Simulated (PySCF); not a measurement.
# C2H4O2 (methyl formate): the cost of one run

The runs use PySCF 2.14.0, with density-fitted response routines of our own; the level of theory stands in each step. All values are computed, except where a source is named. Atoms are numbered from 0 throughout.

## 1. The molecule as given

8 atoms, charge 0, multiplicity 1; geometry from: MMFF94s. The atoms were then displaced at random by about 0.03 Å, so the start is not that level's minimum.

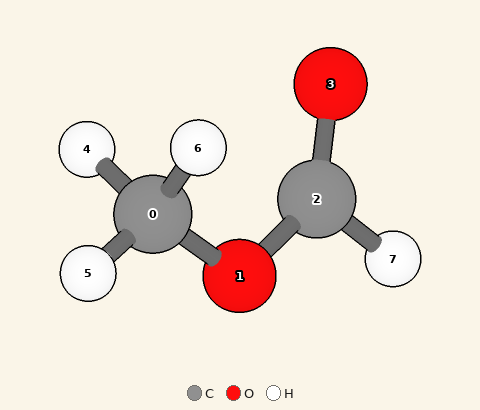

The starting geometry (carbon grey, oxygen red, hydrogen white), atoms numbered.

## 2. Relaxing the molecule at PBE0-D3(BJ)/def2-SVP

What the job is given:

```
{"job": {"xc": "PBE0", "basis": "def2-SVP", "d3": "d3bj", "grid": 1, "shake": 0.03, "kind": "geom"}, "charge": 0, "multiplicity": 1}
C     -0.942830    -0.259340     0.074300
O      0.287330    -0.742800     0.223890
C      1.241870     0.137530    -0.076720
O      1.276510     1.308240    -0.428150
H     -1.171210     0.098770    -1.010090
H     -1.742850    -0.945950     0.304230
H     -1.127600     0.657920     0.739400
H      2.317000    -0.340030     0.089440
```

Launch:

```
OMP_NUM_THREADS=1 python probes_run.py task.json out
```

The driver reads the jobs from task.json and runs them one after another.

Q: Estimate the wall time and peak memory of this first job on 1 thread of Arm Neoverse V2, shared host.

About 11 s, with a peak of 0.31 GiB.
